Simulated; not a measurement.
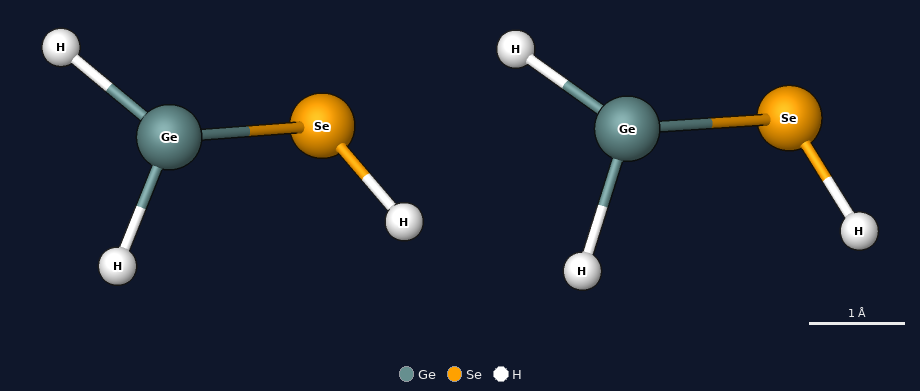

Two geometries of GeH₃Se (multiplicity 2), drawn at one scale. One is the start of a relaxation, the other its converged end. The picture is a ball-and-stick view, seen at a tilt.

These are results of UKS BLYP/def2-mTZVP, not measurements. (collinear spin; force threshold 0.02 eV/Å; at most 50 steps)

Which one is relaxed?

Answer. The right one is the relaxed one. The run was meant to prepare an end point of a later path (hydrogen shift) calculation, from a guessed geometry; whether the relaxed structure still is that end point isn't judged here. An H atom moves most after the best rigid fit: 0.17 Å. By element the largest moves are H 0.17 Å, Se 0.15 Å, Ge 0.13 Å. Near-neighbour distances that change, for instance: Ge–H 1.471 → 1.575 Å, Ge–Se 2.362 → 2.422 Å, H–Se 1.529 → 1.494 Å, Ge–H 1.538 → 1.572 Å. Among the angles between lasting bonds that change: Se–Ge–H 112.2° → 107.7°, Ge–Se–H 89.4° → 93.6°, Se–Ge–H 105.9° → 102.6°. After 6 geometry steps the energy has fallen by 14.6 kJ/mol. Largest force component: 1.5 eV/Å at the start, 0.0073 eV/Å at the end. Cost: 13 s on 2 threads of Arm Neoverse V1, on a shared host, peak memory 0.16 GiB.
